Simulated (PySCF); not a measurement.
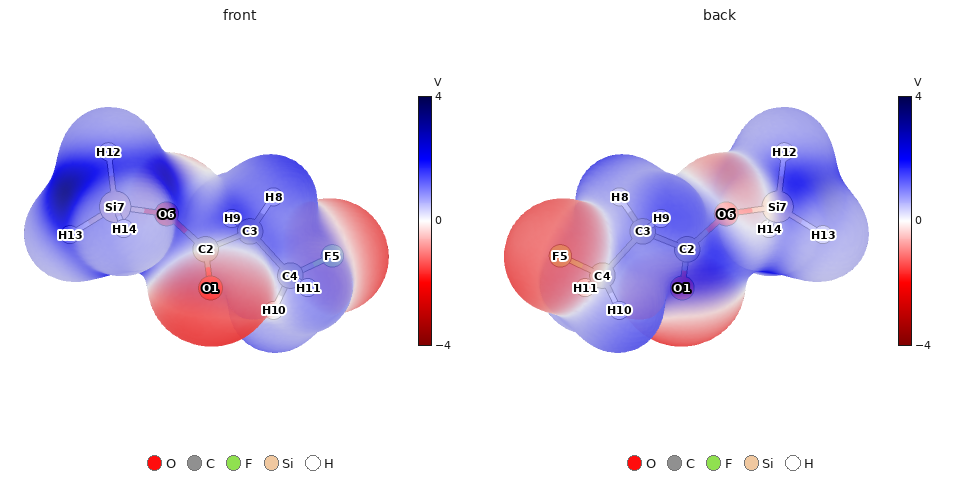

C3H7FO2Si (SMILES O=C(CCF)O[SiH3]). The electrostatic potential painted on the density surface at 0.004 e/bohr³, seen from the front and from behind; the colour scale runs from red (negative) to blue (positive).

Geometry: GFN2-xTB, MD frame at 250 fs, 200 K.

These are results of PySCF 2.14.0, PBE0/pcSseg-1, SCF density, gas phase, non-relativistic, not measurements.

Input file:

```
{"job": {"kind": "nmr", "xc": "PBE0", "basis": "pcSseg-1", "pop": false}, "charge": 0, "multiplicity": 1}
O     -0.267300    -1.550600     0.567100
C     -0.123800    -0.551900    -0.051000
C      1.269000     0.007100    -0.305400
C      2.371500    -1.030700    -0.086700
F      3.661300    -0.434300    -0.288100
O     -1.138200     0.272300    -0.338800
Si    -2.772800     0.326900    -0.077300
H      1.534700     0.882900     0.323200
H      1.322800     0.359400    -1.375000
H      2.334700    -1.895100    -0.788000
H      2.299800    -1.361000     0.966900
H     -2.948300     1.704200    -0.257400
H     -3.410500    -0.396500    -1.187700
H     -3.195000    -0.280400     1.178000
```

Launched as:

```sh
OMP_NUM_THREADS=1 python probes_run.py task.json out
```

Describe the electrostatic potential map.

The most negative region (about −1.5 V) lies over O1, the most positive (about +2.9 V) over Si7. O1 is a likely acceptor of a hydrogen bond.

How polar is the molecule by this calculation?

Its dipole moment is 2.62 D.

Time and hardware: the PBE0/pcSseg-1 NMR shielding run behind this (14 atoms in its input) took 33 s (wall time) on one thread of Arm Neoverse N1, with a peak memory of 0.73 GiB. The host was shared, so the time is rough.
